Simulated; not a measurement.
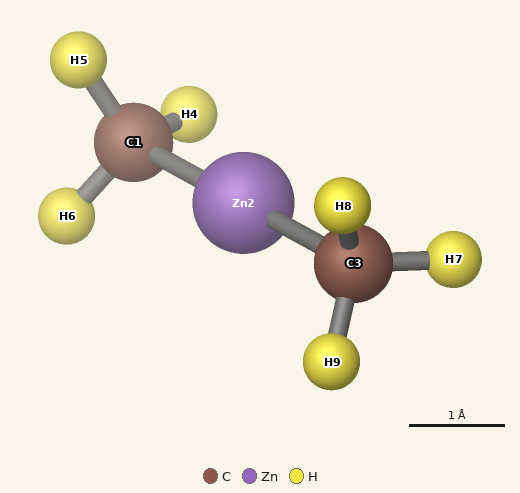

Figure 1. The starting structure (ball-and-stick view, seen at a tilt; atoms are numbered from 1 in the order of the input). Sticks mark near contacts. Bond lengths as drawn: C–H 1.09 Å and C–Zn 1.94 Å.

## Geometry relaxation, with input and output: C$_{2}$H$_{6}$Zn (charge −1) (part 1 of 2)

System: C$_{2}$H$_{6}$Zn, charge −1, multiplicity 2.
Method: r2SCAN/def2-SVP, UKS.

The geometry comes from this level: PBE0-D4/def2-TZVP. Figures and captions count atoms from 1; the log counts them from 0 in places.

The program's output:
```
The last accepted step is kept in runs//last_step.txt (removed where the run ends without a failure and the disk answers)
Functional definition: r2SCAN
  name "r2SCAN"
  parameter k0 = 0.174
  parameter k1 = 0.065
  parameter a1 = 4.9479
  exchange = r2scan_x(k0 = k0, k1 = k1, a1 = a1)
  correlation = r2scan_c
1022 factors; their error is unknown
mean field evaluation 1: about -50571.4685 eV, gradient 4.4e1 eV
mean field evaluation 2: about -50561.4883 eV, gradient 6.6e1 eV
mean field evaluation 4: about -50579.3920 eV, gradient 2.9e0 eV
mean field evaluation 8: about -50579.4246 eV, gradient 9.0e-2 eV
mean field evaluation 16: about -50579.3834 eV, gradient 2.3e-4 eV
mean field -50579.38337934 eV, -1858.7580552532 hartree, gradient 1.3e-5 eV, S^2 0.751503; 0 other end points of the search recorded, 0 dependent functions left out
the calculation of the forces begins
reference -50579.38340421 eV, -1858.7580561672 hartree; 25, 24 occupied and 64, 65 virtual orbitals, 1022 factors
relax step   1: F+E_penalty+E_count = -50579.38337934 eV  Δ(F+E_penalty+E_count) = +0.000e0 eV  max|allowed force component| = 5.814e-1 eV/Å  Δτ_max = 0.0000 Å  (34 SCF iters, accepted)
these checks for a lower state are left out or cut short: starts, cluster_reference, orbital_swaps, neighbouring_geometries, increment
1022 factors; their error is unknown
mean field -50579.42793091 eV, -1858.7596924935 hartree, gradient 1.9e-5 eV, S^2 0.751644; 0 other end points of the search recorded, 0 dependent functions left out
[... from here on the field's lines of each further geometry are left out, up to the last ...]
relax step   2: F+E_penalty+E_count = -50579.42793091 eV  Δ(F+E_penalty+E_count) = -4.455e-2 eV  max|allowed force component| = 1.733e-1 eV/Å  Δτ_max = 0.0256 Å  (35 SCF iters, accepted)
relax step   3: F+E_penalty+E_count = -50579.43793999 eV  Δ(F+E_penalty+E_count) = -1.001e-2 eV  max|allowed force component| = 1.797e-2 eV/Å  Δτ_max = 0.0284 Å  (35 SCF iters, accepted)
relax step   4: F+E_penalty+E_count = -50579.43804076 eV  Δ(F+E_penalty+E_count) = -1.008e-4 eV  max|allowed force component| = 4.536e-3 eV/Å  Δτ_max = 0.0036 Å  (32 SCF iters, accepted)
relax step   5: F+E_penalty+E_count = -50579.43805453 eV  Δ(F+E_penalty+E_count) = -1.377e-5 eV  max|allowed force component| = 8.856e-3 eV/Å  Δτ_max = 0.0018 Å  (31 SCF iters, accepted)
relax step   6: F+E_penalty+E_count = -50579.43810018 eV  Δ(F+E_penalty+E_count) = -4.566e-5 eV  max|allowed force component| = 1.674e-2 eV/Å  Δτ_max = 0.0033 Å  (31 SCF iters, accepted)
relax step   7: F+E_penalty+E_count = -50579.43993063 eV  Δ(F+E_penalty+E_count) = -1.830e-3 eV  max|allowed force component| = 8.965e-2 eV/Å  Δτ_max = 0.0309 Å  (33 SCF iters, accepted)
relax step   8: F+E_penalty+E_count = -50579.50409273 eV  Δ(F+E_penalty+E_count) = -6.416e-2 eV  max|allowed force component| = 4.298e-1 eV/Å  Δτ_max = 0.2000 Å  (34 SCF iters, accepted)
relax step   9: F+E_penalty+E_count = -50579.62156479 eV  Δ(F+E_penalty+E_count) = -1.175e-1 eV  max|allowed force component| = 5.013e-1 eV/Å  Δτ_max = 0.2000 Å  (32 SCF iters, accepted)
relax step  10: F+E_penalty+E_count = -50579.74288958 eV  Δ(F+E_penalty+E_count) = -1.213e-1 eV  max|allowed force component| = 3.339e-1 eV/Å  Δτ_max = 0.1931 Å  (33 SCF iters, accepted)
relax step  11: F+E_penalty+E_count = -50579.82521915 eV  Δ(F+E_penalty+E_count) = -8.233e-2 eV  max|allowed force component| = 1.264e-1 eV/Å  Δτ_max = 0.1947 Å  (32 SCF iters, accepted)
relax step  12: F+E_penalty+E_count = -50579.88940222 eV  Δ(F+E_penalty+E_count) = -6.418e-2 eV  max|allowed force component| = 2.818e-1 eV/Å  Δτ_max = 0.2000 Å  (33 SCF iters, accepted)
relax step  13: F+E_penalty+E_count = -50579.92545649 eV  Δ(F+E_penalty+E_count) = -3.605e-2 eV  max|allowed force component| = 2.289e-1 eV/Å  Δτ_max = 0.1988 Å  (33 SCF iters, accepted)
relax step  14: F+E_penalty+E_count = -50579.93623719 eV  Δ(F+E_penalty+E_count) = -1.078e-2 eV  max|allowed force component| = 6.506e-2 eV/Å  Δτ_max = 0.0594 Å  (32 SCF iters, accepted)
relax step  15: F+E_penalty+E_count = -50579.94275234 eV  Δ(F+E_penalty+E_count) = -6.515e-3 eV  max|allowed force component| = 2.359e-2 eV/Å  Δτ_max = 0.1170 Å  (32 SCF iters, accepted)
relax step  16: F+E_penalty+E_count = -50579.94061651 eV  Δ(F+E_penalty+E_count) = +2.136e-3 eV  max|allowed force component| = 1.996e-1 eV/Å  Δτ_max = 0.1424 Å  (31 SCF iters, rejected (line search))
relax step  17: F+E_penalty+E_count = -50579.94423181 eV  Δ(F+E_penalty+E_count) = -1.479e-3 eV  max|allowed force component| = 3.753e-2 eV/Å  Δτ_max = 0.0598 Å  (33 SCF iters, accepted)
relax step  18: F+E_penalty+E_count = -50579.94466393 eV  Δ(F+E_penalty+E_count) = -4.321e-4 eV  max|allowed force component| = 2.605e-2 eV/Å  Δτ_max = 0.0542 Å  (32 SCF iters, accepted)
the calculation of the forces begins
reference -50579.94480875 eV, -1858.7786874037 hartree; 25, 24 occupied and 64, 65 virtual orbitals, 1022 factors
relax step  19: F+E_penalty+E_count = -50579.94478525 eV  Δ(F+E_penalty+E_count) = -1.213e-4 eV  max|allowed force component| = 7.826e-3 eV/Å  Δτ_max = 0.0137 Å  (35 SCF iters, accepted)
1022 factors; their error is unknown
mean field evaluation 160: about -50579.9448 eV, gradient 2.4e-5 eV
```

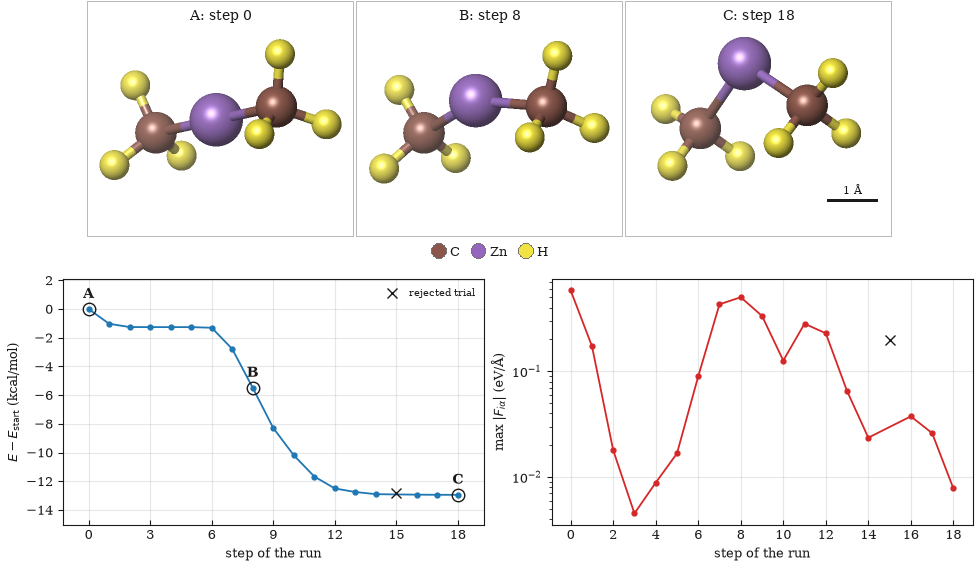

Figure 2. Frames of the relaxation (ball-and-stick view, seen at a tilt) above the curves, on which the letters mark them (the first geometry is step 0 here and step 1 in the log).

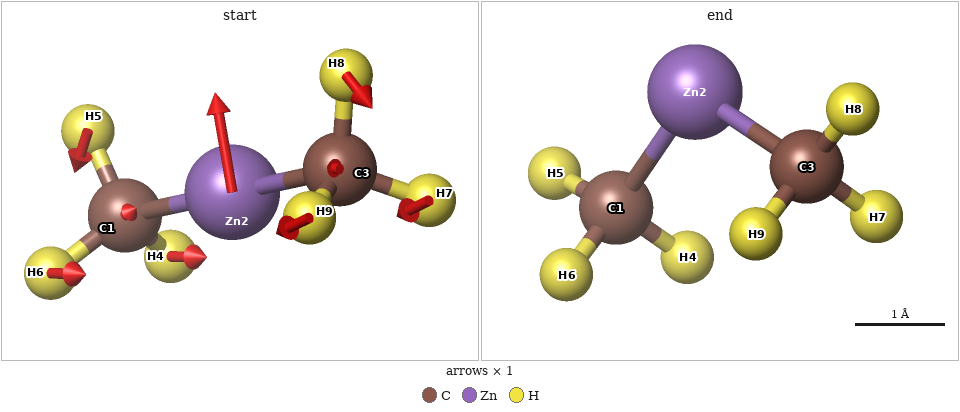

Figure 3. Before (left) and after (right) the relaxation, at one scale (ball-and-stick view, seen at a tilt). The red arrows give the displacements, at true length. The energy falls by 12.9 kcal/mol in 18 geometry steps. The largest force component goes from 0.58 to 0.0078 eV/Å. The line search rejected the trial step at point 15 (counted from 0) and went back. Zn2 moves most after the best rigid fit: 1.15 Å. Largest moves by element: Zn 1.15 Å, H 0.63 Å, C 0.23 Å. Distances before and after: C1–Zn2 1.943 → 2.037 Å, C1–H4 1.093 → 1.113 Å. Among the angles that change: C1–Zn2–C3 180.0° → 115.5°, Zn2–C1–H5 111.1° → 119.4°, Zn2–C1–H4 111.1° → 108.2°. (Atoms are counted from 1 in the order of the input.)

```
mean field -50579.94478525 eV, -1858.7786865401 hartree, gradient 1.4e-5 eV, S^2 0.752001; 1 other end points of the search recorded, 0 dependent functions left out
the calculation of the forces begins
reference -50579.94480875 eV, -1858.7786874037 hartree; 25, 24 occupied and 64, 65 virtual orbitals, 1022 factors
Total energy: -50579.94480875 eV, -1858.7786874037 hartree
Atom 0 at    -0.777226     1.164518    -0.993624 Å, force    -0.003930     0.001109    -0.005622 eV/Å
Atom 1 at     0.979889     0.227067    -0.566509 Å, force     0.000581    -0.000013    -0.000498 eV/Å
Atom 2 at     0.897390    -1.150693     0.931381 Å, force     0.001689    -0.006613     0.000787 eV/Å
Atom 3 at    -1.531639     0.387608    -1.249026 Å, force     0.004316     0.006933     0.002654 eV/Å
Atom 4 at    -0.806409     1.923805    -1.798766 Å, force     0.000799    -0.006943     0.006885 eV/Å
Atom 5 at    -1.142333     1.657671    -0.065690 Å, force    -0.000561    -0.002372    -0.002615 eV/Å
Atom 6 at     0.131676    -1.911344     0.661116 Å, force     0.005292     0.005457     0.003873 eV/Å
Atom 7 at     1.815599    -1.699874     1.215826 Å, force    -0.007826     0.004975    -0.003045 eV/Å
Atom 8 at     0.521553    -0.644957     1.848192 Å, force    -0.000359    -0.002534    -0.002418 eV/Å
Dipole moment:    -0.099415    -0.023718     0.057959 e Å
```

Trajectory as extended XYZ (Å, eV, eV/Å), 19 frames, from step=1 to step=19:
```
9
Properties=species:S:1:pos:R:3:forces:R:3 step=1 energy=-50579.38338
C    -0.9343    1.3006   -1.0870    0.0780  -0.1079   0.0865
Zn    0.0101   -0.0050   -0.0020    0.0008   0.0002  -0.0003
C     0.9540   -1.3108    1.0832   -0.0771   0.1059  -0.0881
H    -1.8069    0.8537   -1.5710   -0.4838  -0.2520  -0.2671
H    -0.2877    1.7032   -1.8714    0.3617   0.2208  -0.4333
H    -1.2834    2.1397   -0.4793   -0.1928   0.4661   0.3421
H     0.4673   -2.2887    1.0356   -0.2733  -0.5413  -0.0290
H     1.9855   -1.4349    0.7426    0.5721  -0.0658  -0.1923
H     0.9839   -1.0040    2.1322    0.0144   0.1739   0.5814
9
Properties=species:S:1:pos:R:3:forces:R:3 step=2 energy=-50579.42793
C    -0.9433    1.3131   -1.0974   -0.0217   0.0293  -0.0254
Zn    0.0102   -0.0050   -0.0021    0.0012   0.0004  -0.0005
C     0.9630   -1.3233    1.0936    0.0213  -0.0303   0.0252
H    -1.8261    0.8599   -1.5867   -0.1446  -0.0623  -0.0838
H    -0.2882    1.7199   -1.8908    0.0961   0.0722  -0.1310
H    -1.2962    2.1618   -0.4815   -0.0617   0.1421   0.0896
H     0.4697   -2.3125    1.0448   -0.0710  -0.1635  -0.0005
H     2.0067   -1.4482    0.7482    0.1695  -0.0281  -0.0469
H     0.9927   -1.0119    2.1549    0.0109   0.0401   0.1733
9
Properties=species:S:1:pos:R:3:forces:R:3 step=3 energy=-50579.43794
C    -0.9545    1.3286   -1.1103   -0.0136   0.0173  -0.0143
Zn    0.0107   -0.0048   -0.0022    0.0024   0.0010  -0.0009
C     0.9742   -1.3388    1.1065    0.0119  -0.0180   0.0150
H    -1.8426    0.8754   -1.6033   -0.0013   0.0004  -0.0011
H    -0.2984    1.7393   -1.9088   -0.0002   0.0008  -0.0009
H    -1.3105    2.1829   -0.4935   -0.0008   0.0014  -0.0002
H     0.4802   -2.3342    1.0591    0.0001  -0.0016   0.0006
H     2.0238   -1.4665    0.7615    0.0009  -0.0008   0.0004
H     1.0055   -1.0282    2.1740    0.0006  -0.0006   0.0014
9
Properties=species:S:1:pos:R:3:forces:R:3 step=4 energy=-50579.43804
C    -0.9560    1.3306   -1.1120   -0.0036   0.0021  -0.0017
Zn    0.0115   -0.0045   -0.0025    0.0045   0.0019  -0.0017
C     0.9757   -1.3408    1.1082    0.0003  -0.0034   0.0029
H    -1.8441    0.8774   -1.6050    0.0001  -0.0006   0.0003
H    -0.3003    1.7417   -1.9108    0.0001  -0.0009   0.0010
H    -1.3122    2.1850   -0.4953    0.0004  -0.0005   0.0004
H     0.4815   -2.3362    1.0609   -0.0004   0.0002  -0.0004
H     2.0254   -1.4690    0.7635   -0.0011   0.0007  -0.0003
H     1.0070   -1.0304    2.1758   -0.0003   0.0005  -0.0005
9
Properties=species:S:1:pos:R:3:forces:R:3 step=5 energy=-50579.43805
C    -0.9562    1.3308   -1.1121   -0.0031  -0.0014   0.0012
Zn    0.0130   -0.0038   -0.0031    0.0089   0.0037  -0.0033
C     0.9759   -1.3411    1.1083   -0.0032  -0.0012   0.0011
H    -1.8442    0.8770   -1.6047   -0.0005  -0.0004  -0.0003
H    -0.3010    1.7423   -1.9112   -0.0004  -0.0008   0.0012
H    -1.3125    2.1849   -0.4952    0.0002  -0.0001   0.0002
H     0.4810   -2.3361    1.0607   -0.0004  -0.0005  -0.0001
H     2.0256   -1.4697    0.7641   -0.0014   0.0006   0.0000
H     1.0068   -1.0305    2.1759   -0.0001   0.0003  -0.0001
9
Properties=species:S:1:pos:R:3:forces:R:3 step=6 energy=-50579.43810
C    -0.9562    1.3309   -1.1122   -0.0051  -0.0036   0.0031
Zn    0.0159   -0.0026   -0.0041    0.0167   0.0070  -0.0061
C     0.9760   -1.3411    1.1084   -0.0068  -0.0014   0.0012
H    -1.8442    0.8761   -1.6040   -0.0011  -0.0004  -0.0008
H    -0.3021    1.7430   -1.9118   -0.0010  -0.0013   0.0020
H    -1.3129    2.1846   -0.4949    0.0001   0.0001   0.0001
H     0.4801   -2.3357    1.0604   -0.0005  -0.0013   0.0000
H     2.0258   -1.4709    0.7651   -0.0025   0.0008   0.0003
H     1.0062   -1.0306    2.1760    0.0000   0.0002   0.0001
```

Timing: the run behind this (9 atoms in its input) took 2.7 min on one thread of Arm Neoverse V2. Launch command: `dft run molecule.yaml --threads 1 --pin off --max-ram 3480MiB --events-out events.jsonl --progress --plain --runs-dir runs`. The host was shared, and the program was a development build.
